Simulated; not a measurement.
# Pulling apart: C2, between Cu (111) faces with pyramids, part 4 of 6

Aim: conductance and force as the electrodes are drawn apart.

DFT PBE, plane waves, PAW; relaxation of a junction, electrodes held but for their tips (the session's first sound run).

So far, conductance (G₀): step 3 (the open system, displacement 0 Å) 0.329; step 5 (displacement 0.3 Å) 0.355.

## Step 7: Transmission, displacement 0.6 Å

This step: DFT PBE, plane waves, PAW; transmission of a junction between electrodes.

The transmission is computed for this geometry in the same way.

input.yaml

```yaml
crystal:
  lattice:
    - [7.7003928471, 0.0, 0.0]
    - [3.8501964236, 6.6687358247, 0.0]
    - [0.0, 0.0, 24.3706238876]
  atoms:
    - { symbol: Cu, position: [0.722222222, 0.722222222, 0.0] }
    - { symbol: Cu, position: [0.722222222, 0.055555556, 0.0] }
    - { symbol: Cu, position: [0.722222222, 0.388888889, 0.0] }
    - { symbol: Cu, position: [0.055555556, 0.722222222, 0.0] }
    - { symbol: Cu, position: [0.0555555557, 0.0555555557, 0.0] }
    - { symbol: Cu, position: [0.0555555557, 0.3888888887, 0.0] }
    - { symbol: Cu, position: [0.388888889, 0.722222222, 0.0] }
    - { symbol: Cu, position: [0.3888888887, 0.0555555557, 0.0] }
    - { symbol: Cu, position: [0.388888889, 0.388888889, 0.0] }
    - { symbol: Cu, position: [0.8333333333, 0.8333333333, 0.085996218] }
    - { symbol: Cu, position: [0.833333333, 0.166666667, 0.085996218] }
    - { symbol: Cu, position: [0.833333333, 0.5, 0.085996218] }
    - { symbol: Cu, position: [0.166666667, 0.833333333, 0.085996218] }
    - { symbol: Cu, position: [0.1666666667, 0.1666666667, 0.085996218] }
    - { symbol: Cu, position: [0.166666667, 0.5, 0.085996218] }
    - { symbol: Cu, position: [0.5, 0.833333333, 0.085996218] }
    - { symbol: Cu, position: [0.5, 0.166666667, 0.085996218] }
    - { symbol: Cu, position: [0.5, 0.5, 0.085996218] }
    - { symbol: Cu, position: [0.9444444443, 0.9444444443, 0.171992435] }
    - { symbol: Cu, position: [0.944444444, 0.277777778, 0.171992435] }
    - { symbol: Cu, position: [0.9444444443, 0.6111111113, 0.171992435] }
    - { symbol: Cu, position: [0.277777778, 0.944444444, 0.171992435] }
    - { symbol: Cu, position: [0.277777778, 0.277777778, 0.171992435] }
    - { symbol: Cu, position: [0.277777778, 0.611111111, 0.171992435] }
    - { symbol: Cu, position: [0.6111111113, 0.9444444443, 0.171992435] }
    - { symbol: Cu, position: [0.611111111, 0.277777778, 0.171992435] }
    - { symbol: Cu, position: [0.611111111, 0.611111111, 0.171992435] }
    - { symbol: Cu, position: [0.3945358186, 0.3945358186, 0.2565834355] }
    - { symbol: Cu, position: [0.7109283628, 0.3945358186, 0.2565834355] }
    - { symbol: Cu, position: [0.3945358186, 0.7109283628, 0.2565834355] }
    - { symbol: Cu, position: [0.5, 0.5, 0.3528530224] }
    - { symbol: C, position: [0.5, 0.5, 0.4309857873] }
    - { symbol: C, position: [0.5, 0.5, 0.4830179947] }
    - { symbol: Cu, position: [0.5, 0.5, 0.5611507596] }
    - { symbol: Cu, position: [0.6054641814, 0.6054641814, 0.6574203465] }
    - { symbol: Cu, position: [0.2890716372, 0.6054641814, 0.6574203465] }
    - { symbol: Cu, position: [0.6054641814, 0.2890716372, 0.6574203465] }
    - { symbol: Cu, position: [0.388888889, 0.388888889, 0.742011347] }
    - { symbol: Cu, position: [0.388888889, 0.722222222, 0.742011347] }
    - { symbol: Cu, position: [0.3888888887, 0.0555555557, 0.742011347] }
    - { symbol: Cu, position: [0.722222222, 0.388888889, 0.742011347] }
    - { symbol: Cu, position: [0.722222222, 0.722222222, 0.742011347] }
    - { symbol: Cu, position: [0.722222222, 0.055555556, 0.742011347] }
    - { symbol: Cu, position: [0.0555555557, 0.3888888887, 0.742011347] }
    - { symbol: Cu, position: [0.055555556, 0.722222222, 0.742011347] }
    - { symbol: Cu, position: [0.0555555557, 0.0555555557, 0.742011347] }
    - { symbol: Cu, position: [0.5, 0.5, 0.828007564] }
    - { symbol: Cu, position: [0.5, 0.833333333, 0.828007564] }
    - { symbol: Cu, position: [0.5, 0.166666667, 0.828007564] }
    - { symbol: Cu, position: [0.833333333, 0.5, 0.828007564] }
    - { symbol: Cu, position: [0.8333333333, 0.8333333333, 0.828007564] }
    - { symbol: Cu, position: [0.833333333, 0.166666667, 0.828007564] }
    - { symbol: Cu, position: [0.166666667, 0.5, 0.828007564] }
    - { symbol: Cu, position: [0.166666667, 0.833333333, 0.828007564] }
    - { symbol: Cu, position: [0.1666666667, 0.1666666667, 0.828007564] }
    - { symbol: Cu, position: [0.611111111, 0.611111111, 0.914003782] }
    - { symbol: Cu, position: [0.6111111113, 0.9444444443, 0.914003782] }
    - { symbol: Cu, position: [0.611111111, 0.277777778, 0.914003782] }
    - { symbol: Cu, position: [0.9444444443, 0.6111111113, 0.914003782] }
    - { symbol: Cu, position: [0.9444444443, 0.9444444443, 0.914003782] }
    - { symbol: Cu, position: [0.944444444, 0.277777778, 0.914003782] }
    - { symbol: Cu, position: [0.277777778, 0.611111111, 0.914003782] }
    - { symbol: Cu, position: [0.277777778, 0.944444444, 0.914003782] }
    - { symbol: Cu, position: [0.277777778, 0.277777778, 0.914003782] }
kpoints:
  mp_grid: { grid: [4, 4, 1] }
scf:
  occupations: { method: fermi_dirac, width: 0.1 }
hamiltonian:
  xc: pbe
output:
  transmission:
    leads: [[55, 0]]
    e_range: [-0.42, 0.42]
    de: 0.035
    kmesh: [4, 4]
  write_potential: true
  write_density: true
  volumetric_format: npy
```

Run with:

```console
$ dft run input.yaml --threads 16 --pin off --max-ram 61440MiB --backend cuda --events-out ev --progress --plain --runs-dir out --max-vram 78GiB
```

Numbers of over 12 decimals in the logs are rounded to 6 here.

Output:

```text
[...]
Crystal: 64 atoms, lattice volume = 1251.477 Å³
Basis set: ecut = 420 eV, 24471 PW (Γ)
Bands: 712, of which v1, the nominal top of the filled ones, is band 593 counted from 1 (592 counted from 0)
Symmetry: 12 space group operations
[...]
k-points: 4 of 16
[...]
transmission: 124 of 124 steps passed
[...]
SCF converged after 12 iterations
[...]
--- Transmission ---
  basis      : 451 plane waves across, 31 finite elements along
  points     : 4, standing for a mesh of 4 x 4
  on the GPU : 4 of these points
[...]
filled         : 16.4 meV over the level at which it is neutral
    channels       : 7.312500e0 a spin
[...]
junction   : crystal 0 to crystal 0, -0.35 to 21.92 Å
    transmission   : 3.777718e-1 a spin
[...]
resistance     : 1.7361e-2 Ω µm² beyond half of each lead's own
```

Run time: 40 s. Hardware: 1 × NVIDIA GB200 with 16 threads of Arm Neoverse V2, shared host; peak memory 4.9 GiB; 3.9 min of CPU time.

Table of transmission, one spin by energy, zero at the Fermi level:

```csv
energy (eV),"transmission, one spin"
-0.420,0.637
-0.385,1.21
-0.350,2.15
-0.315,1.24
-0.280,0.669
-0.210,0.352
-0.175,0.289
-0.140,0.246
-0.070,0.265
-0.035,0.321
0.000,0.378
0.035,0.410
0.070,0.406
0.140,0.338
0.175,0.291
0.210,0.248
0.280,0.182
0.315,0.160
0.385,0.129
0.420,0.119
```

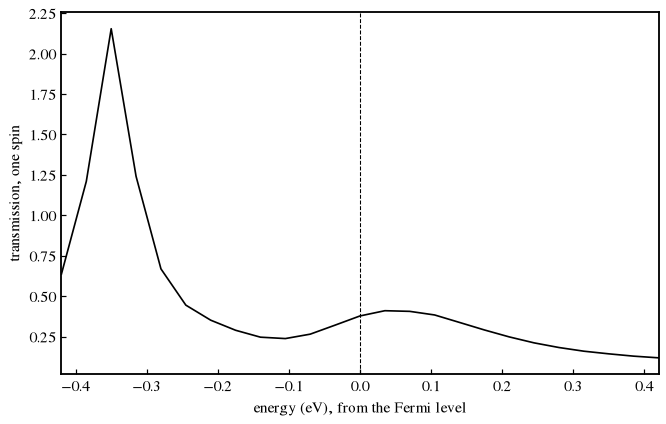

Transmission, one spin against energy.

The conductance is 0.363 G₀. The conductance is 1.0 times that of the last run that gave one. The lead's Hamiltonian steps by 32.0 meV, which the program calls too much for a lead. The largest term of the program's error estimate is 48 %, from the k-mesh.

## Step 8: Relaxation of the scattering region, displacement 0.9 Å

This step: DFT PBE, plane waves, PAW; relaxation of a junction, electrodes held but for their tips.

The electrodes are moved to a displacement of 0.9 Å, starting from the last relaxed geometry, with the added length put in thirds behind each tip atom and into one gap between the tips; the free atoms then relax.

The cell differs from the one that the last finished run ended in (c 24.371 → 24.671 Å).

input.yaml

```yaml
crystal:
  lattice:
    - [7.7003928471, 0.0, 0.0]
    - [3.8501964236, 6.6687358247, 0.0]
    - [0.0, 0.0, 24.6706238876]
  atoms:
    - { symbol: Cu, position: [0.722222222, 0.722222222, 0.0] }
    - { symbol: Cu, position: [0.722222222, 0.055555556, 0.0] }
    - { symbol: Cu, position: [0.722222222, 0.388888889, 0.0] }
    - { symbol: Cu, position: [0.055555556, 0.722222222, 0.0] }
    - { symbol: Cu, position: [0.055555556, 0.055555556, 0.0] }
    - { symbol: Cu, position: [0.055555556, 0.388888889, 0.0] }
    - { symbol: Cu, position: [0.388888889, 0.722222222, 0.0] }
    - { symbol: Cu, position: [0.388888889, 0.055555556, 0.0] }
    - { symbol: Cu, position: [0.388888889, 0.388888889, 0.0] }
    - { symbol: Cu, position: [0.833333333, 0.833333333, 0.084950486] }
    - { symbol: Cu, position: [0.833333333, 0.166666667, 0.084950486] }
    - { symbol: Cu, position: [0.833333333, 0.5, 0.084950486] }
    - { symbol: Cu, position: [0.166666667, 0.833333333, 0.084950486] }
    - { symbol: Cu, position: [0.166666667, 0.166666667, 0.084950486] }
    - { symbol: Cu, position: [0.166666667, 0.5, 0.084950486] }
    - { symbol: Cu, position: [0.5, 0.833333333, 0.084950486] }
    - { symbol: Cu, position: [0.5, 0.166666667, 0.084950486] }
    - { symbol: Cu, position: [0.5, 0.5, 0.084950486] }
    - { symbol: Cu, position: [0.944444444, 0.944444444, 0.169900971] }
    - { symbol: Cu, position: [0.944444444, 0.277777778, 0.169900971] }
    - { symbol: Cu, position: [0.944444444, 0.611111111, 0.169900971] }
    - { symbol: Cu, position: [0.277777778, 0.944444444, 0.169900971] }
    - { symbol: Cu, position: [0.277777778, 0.277777778, 0.169900971] }
    - { symbol: Cu, position: [0.277777778, 0.611111111, 0.169900971] }
    - { symbol: Cu, position: [0.611111111, 0.944444444, 0.169900971] }
    - { symbol: Cu, position: [0.611111111, 0.277777778, 0.169900971] }
    - { symbol: Cu, position: [0.611111111, 0.611111111, 0.169900971] }
    - { symbol: Cu, position: [0.394535819, 0.394535819, 0.253463327] }
    - { symbol: Cu, position: [0.710928363, 0.394535819, 0.253463327] }
    - { symbol: Cu, position: [0.394535819, 0.710928363, 0.253463327] }
    - { symbol: Cu, position: [0.5, 0.5, 0.352615659] }
    - { symbol: C, position: [0.5, 0.5, 0.429798313] }
    - { symbol: C, position: [0.5, 0.5, 0.485251201] }
    - { symbol: Cu, position: [0.5, 0.5, 0.562433855] }
    - { symbol: Cu, position: [0.605464181, 0.605464181, 0.661586187] }
    - { symbol: Cu, position: [0.289071637, 0.605464181, 0.661586187] }
    - { symbol: Cu, position: [0.605464181, 0.289071637, 0.661586187] }
    - { symbol: Cu, position: [0.388888889, 0.388888889, 0.745148544] }
    - { symbol: Cu, position: [0.388888889, 0.722222222, 0.745148544] }
    - { symbol: Cu, position: [0.388888889, 0.055555556, 0.745148544] }
    - { symbol: Cu, position: [0.722222222, 0.388888889, 0.745148544] }
    - { symbol: Cu, position: [0.722222222, 0.722222222, 0.745148544] }
    - { symbol: Cu, position: [0.722222222, 0.055555556, 0.745148544] }
    - { symbol: Cu, position: [0.055555556, 0.388888889, 0.745148544] }
    - { symbol: Cu, position: [0.055555556, 0.722222222, 0.745148544] }
    - { symbol: Cu, position: [0.055555556, 0.055555556, 0.745148544] }
    - { symbol: Cu, position: [0.5, 0.5, 0.830099028] }
    - { symbol: Cu, position: [0.5, 0.833333333, 0.830099028] }
    - { symbol: Cu, position: [0.5, 0.166666667, 0.830099028] }
    - { symbol: Cu, position: [0.833333333, 0.5, 0.830099028] }
    - { symbol: Cu, position: [0.833333333, 0.833333333, 0.830099028] }
    - { symbol: Cu, position: [0.833333333, 0.166666667, 0.830099028] }
    - { symbol: Cu, position: [0.166666667, 0.5, 0.830099028] }
    - { symbol: Cu, position: [0.166666667, 0.833333333, 0.830099028] }
    - { symbol: Cu, position: [0.166666667, 0.166666667, 0.830099028] }
    - { symbol: Cu, position: [0.611111111, 0.611111111, 0.915049514] }
    - { symbol: Cu, position: [0.611111111, 0.944444444, 0.915049514] }
    - { symbol: Cu, position: [0.611111111, 0.277777778, 0.915049514] }
    - { symbol: Cu, position: [0.944444444, 0.611111111, 0.915049514] }
    - { symbol: Cu, position: [0.944444444, 0.944444444, 0.915049514] }
    - { symbol: Cu, position: [0.944444444, 0.277777778, 0.915049514] }
    - { symbol: Cu, position: [0.277777778, 0.611111111, 0.915049514] }
    - { symbol: Cu, position: [0.277777778, 0.944444444, 0.915049514] }
    - { symbol: Cu, position: [0.277777778, 0.277777778, 0.915049514] }
kpoints:
  mp_grid: { grid: [2, 2, 1] }
scf:
  occupations: { method: fermi_dirac, width: 0.1 }
hamiltonian:
  xc: pbe
relax:
  constraints:
    - { sites: [0, 1, 2, 3, 4, 5, 6, 7, 8, 9, 10, 11, 12, 13, 14, 15, 16, 17, 18, 19, 20, 21, 22, 23, 24, 25, 26, 37, 38, 39, 40, 41, 42, 43, 44, 45, 46, 47, 48, 49, 50, 51, 52, 53, 54, 55, 56, 57, 58, 59, 60, 61, 62, 63] }
  f_tol: 0.05
  max_steps: 45
```

Output:

```text
[...]
Crystal: 64 atoms, lattice volume = 1266.883 Å³
Basis set: ecut = 420 eV, 24725 PW (Γ), exchange–correlation on 108×108×360 points (8 copies of the dense FFT grid, shifted against one another)
Bands: 712, of which v1, the nominal top of the filled ones, is band 593 counted from 1 (592 counted from 0)
Symmetry: 12 space group operations
[...]
k-points: 2 of 4
[...]
- { symbol: Cu, position: [0.388889, 0.055556, 1.4062499829967795e-10] }
    - { symbol: Cu, position: [0.388889, 0.388889, 1.4062499829967795e-10] }
    - { symbol: Cu, position: [0.833333, 0.833333, 0.084950] }
[...]
- { symbol: C, position: [0.5, 0.5, 0.431800] }
    - { symbol: C, position: [0.5, 0.5, 0.483249] }
[...]
- { symbol: Cu, position: [0.944444444, 0.277778, 0.915050] }
    - { symbol: Cu, position: [0.277777778, 0.611111111, 0.915050] }
    - { symbol: Cu, position: [0.277778, 0.944444444, 0.915050] }
    - { symbol: Cu, position: [0.277778, 0.277777778, 0.915050] }
[key lines of the parts left out:]
SCF converged after 5 iterations
```

Run time: 6.9 s. Hardware: 1 × NVIDIA GB200 with 16 threads; peak memory 1.5 GiB; 15 s of CPU time.

The steps of the relaxation:

```csv
step,energy less that of the first step (eV),largest force component (eV/Å)
1,0.0000,4.9934
2,-0.2508,1.6720
3,-0.2722,0.4229
4,-0.2736,0.0206
5,-0.2736,0.0214
```

Forces are held to the 12 operations that the run works with; a distortion that breaks them can't arise in this run.

The atoms that moved most (Å):

```csv
atom,dx,dy,dz,length
C32,0.000,0.000,0.049,0.049
C33,0.000,0.000,-0.049,0.049
Cu31,0.000,0.000,0.044,0.044
Cu34,0.000,0.000,-0.044,0.044
Cu29,-0.002,0.001,0.009,0.009
Cu30,0.000,-0.003,0.009,0.009
Cu28,0.002,0.001,0.009,0.009
Cu37,0.000,0.003,-0.009,0.009
```

The largest force component on a free atom ends at 0.021 eV/Å, under the limit of 0.05. The apex atoms end 5.09 Å apart, and their nearest bridge atoms lie at 1.91 Å (Cu–C) and 1.91 Å (Cu–C).

## Step 9: Transmission, displacement 0.9 Å

This step: DFT PBE, plane waves, PAW; transmission of a junction between electrodes.

The transmission is computed for this geometry in the same way.

input.yaml

```yaml
crystal:
  lattice:
    - [7.7003928471, 0.0, 0.0]
    - [3.8501964236, 6.6687358247, 0.0]
    - [0.0, 0.0, 24.6706238876]
  atoms:
    - { symbol: Cu, position: [0.722222222, 0.722222222, 1.0e-10] }
    - { symbol: Cu, position: [0.722222222, 0.055555556, 1.0e-10] }
    - { symbol: Cu, position: [0.722222222, 0.388888889, 1.0e-10] }
    - { symbol: Cu, position: [0.055555556, 0.722222222, 1.0e-10] }
    - { symbol: Cu, position: [0.0555555557, 0.0555555557, 1.0e-10] }
    - { symbol: Cu, position: [0.0555555557, 0.3888888887, 1.0e-10] }
    - { symbol: Cu, position: [0.388888889, 0.722222222, 1.0e-10] }
    - { symbol: Cu, position: [0.3888888887, 0.0555555557, 1.0e-10] }
    - { symbol: Cu, position: [0.388888889, 0.388888889, 1.0e-10] }
    - { symbol: Cu, position: [0.8333333333, 0.8333333333, 0.0849504861] }
    - { symbol: Cu, position: [0.833333333, 0.166666667, 0.0849504861] }
    - { symbol: Cu, position: [0.833333333, 0.5, 0.0849504861] }
    - { symbol: Cu, position: [0.166666667, 0.833333333, 0.0849504861] }
    - { symbol: Cu, position: [0.1666666667, 0.1666666667, 0.0849504861] }
    - { symbol: Cu, position: [0.166666667, 0.5, 0.0849504861] }
    - { symbol: Cu, position: [0.5, 0.833333333, 0.0849504861] }
    - { symbol: Cu, position: [0.5, 0.166666667, 0.0849504861] }
    - { symbol: Cu, position: [0.5, 0.5, 0.0849504861] }
    - { symbol: Cu, position: [0.9444444443, 0.9444444443, 0.1699009706] }
    - { symbol: Cu, position: [0.944444444, 0.277777778, 0.1699009706] }
    - { symbol: Cu, position: [0.9444444443, 0.6111111113, 0.1699009706] }
    - { symbol: Cu, position: [0.277777778, 0.944444444, 0.1699009706] }
    - { symbol: Cu, position: [0.277777778, 0.277777778, 0.1699009706] }
    - { symbol: Cu, position: [0.277777778, 0.611111111, 0.1699009706] }
    - { symbol: Cu, position: [0.6111111113, 0.9444444443, 0.1699009706] }
    - { symbol: Cu, position: [0.611111111, 0.277777778, 0.1699009706] }
    - { symbol: Cu, position: [0.611111111, 0.611111111, 0.1699009706] }
    - { symbol: Cu, position: [0.3947279345, 0.3947279345, 0.2538161148] }
    - { symbol: Cu, position: [0.7105441309, 0.3947279345, 0.2538161148] }
    - { symbol: Cu, position: [0.3947279345, 0.7105441309, 0.2538161148] }
    - { symbol: Cu, position: [0.5, 0.5, 0.3543998039] }
    - { symbol: C, position: [0.5, 0.5, 0.4318004436] }
    - { symbol: C, position: [0.5, 0.5, 0.4832490707] }
    - { symbol: Cu, position: [0.5, 0.5, 0.5606497104] }
    - { symbol: Cu, position: [0.6052720655, 0.6052720655, 0.6612333995] }
    - { symbol: Cu, position: [0.2894558691, 0.6052720655, 0.6612333995] }
    - { symbol: Cu, position: [0.6052720655, 0.2894558691, 0.6612333995] }
    - { symbol: Cu, position: [0.388888889, 0.388888889, 0.7451485436] }
    - { symbol: Cu, position: [0.388888889, 0.722222222, 0.7451485436] }
    - { symbol: Cu, position: [0.3888888887, 0.0555555557, 0.7451485436] }
    - { symbol: Cu, position: [0.722222222, 0.388888889, 0.7451485436] }
    - { symbol: Cu, position: [0.722222222, 0.722222222, 0.7451485436] }
    - { symbol: Cu, position: [0.722222222, 0.055555556, 0.7451485436] }
    - { symbol: Cu, position: [0.0555555557, 0.3888888887, 0.7451485436] }
    - { symbol: Cu, position: [0.055555556, 0.722222222, 0.7451485436] }
    - { symbol: Cu, position: [0.0555555557, 0.0555555557, 0.7451485436] }
    - { symbol: Cu, position: [0.5, 0.5, 0.8300990281] }
    - { symbol: Cu, position: [0.5, 0.833333333, 0.8300990281] }
    - { symbol: Cu, position: [0.5, 0.166666667, 0.8300990281] }
    - { symbol: Cu, position: [0.833333333, 0.5, 0.8300990281] }
    - { symbol: Cu, position: [0.8333333333, 0.8333333333, 0.8300990281] }
    - { symbol: Cu, position: [0.833333333, 0.166666667, 0.8300990281] }
    - { symbol: Cu, position: [0.166666667, 0.5, 0.8300990281] }
    - { symbol: Cu, position: [0.166666667, 0.833333333, 0.8300990281] }
    - { symbol: Cu, position: [0.1666666667, 0.1666666667, 0.8300990281] }
    - { symbol: Cu, position: [0.611111111, 0.611111111, 0.9150495141] }
    - { symbol: Cu, position: [0.6111111113, 0.9444444443, 0.9150495141] }
    - { symbol: Cu, position: [0.611111111, 0.277777778, 0.9150495141] }
    - { symbol: Cu, position: [0.9444444443, 0.6111111113, 0.9150495141] }
    - { symbol: Cu, position: [0.9444444443, 0.9444444443, 0.9150495141] }
    - { symbol: Cu, position: [0.944444444, 0.277777778, 0.9150495141] }
    - { symbol: Cu, position: [0.277777778, 0.611111111, 0.9150495141] }
    - { symbol: Cu, position: [0.277777778, 0.944444444, 0.9150495141] }
    - { symbol: Cu, position: [0.277777778, 0.277777778, 0.9150495141] }
kpoints:
  mp_grid: { grid: [4, 4, 1] }
scf:
  occupations: { method: fermi_dirac, width: 0.1 }
hamiltonian:
  xc: pbe
output:
  transmission:
    leads: [[55, 0]]
    e_range: [-0.42, 0.42]
    de: 0.035
    kmesh: [4, 4]
  write_potential: true
  write_density: true
  volumetric_format: npy
```

Output:

```text
[...]
Crystal: 64 atoms, lattice volume = 1266.883 Å³
Basis set: ecut = 420 eV, 24725 PW (Γ)
Bands: 712, of which v1, the nominal top of the filled ones, is band 593 counted from 1 (592 counted from 0)
Symmetry: 12 space group operations
[...]
k-points: 4 of 16
[...]
transmission: 124 of 124 steps passed
[...]
SCF converged after 15 iterations
[...]
--- Transmission ---
  basis      : 451 plane waves across, 31 finite elements along
  points     : 4, standing for a mesh of 4 x 4
  on the GPU : 4 of these points
[...]
filled         : 16.9 meV over the level at which it is neutral
    channels       : 7.312500e0 a spin
[...]
junction   : crystal 0 to crystal 0, -0.35 to 22.22 Å
    transmission   : 3.668976e-1 a spin
[...]
resistance     : 1.7948e-2 Ω µm² beyond half of each lead's own
```

It took 48 s on 1 × NVIDIA GB200 with 16 threads; peak memory 5 GiB; 4.3 min of CPU time.

Table of transmission, one spin by energy, zero at the Fermi level:

```csv
energy (eV),"transmission, one spin"
-0.420,0.365
-0.385,0.513
-0.315,2.13
-0.280,1.07
-0.210,0.373
-0.175,0.287
-0.140,0.236
-0.070,0.248
-0.035,0.305
0.000,0.367
0.035,0.402
0.070,0.398
0.140,0.322
0.175,0.273
0.210,0.228
0.280,0.164
0.315,0.142
0.385,0.115
0.420,0.106
```

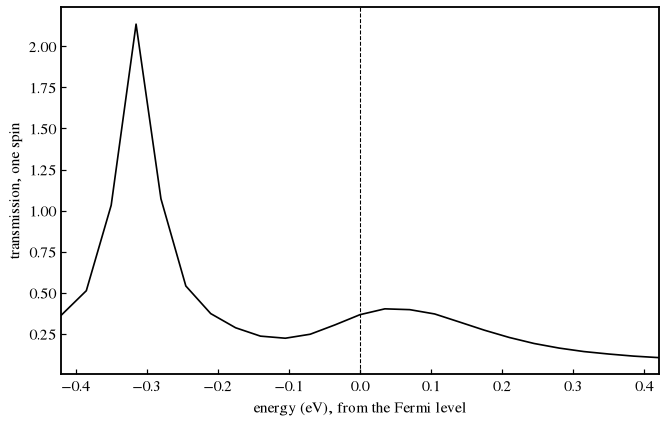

Transmission, one spin against energy.

The conductance is 0.352 G₀. The conductance is 0.97 times that of the last run that gave one. The lead's Hamiltonian steps by 32.1 meV, which the program calls too much for a lead. The largest term of the program's error estimate is 54 %, from the k-mesh.

(Continued in part 5 of 6.)

[Logs are printed without paths, hosts, clocks, repeated set-up lines and the standing remarks that a program may print on its own settings, such as how far it seeks lower states.]

[Hosts, paths, dates, database ids (printed as entryN), source tags and the programs' standing remarks are cut or masked in the printed files.]
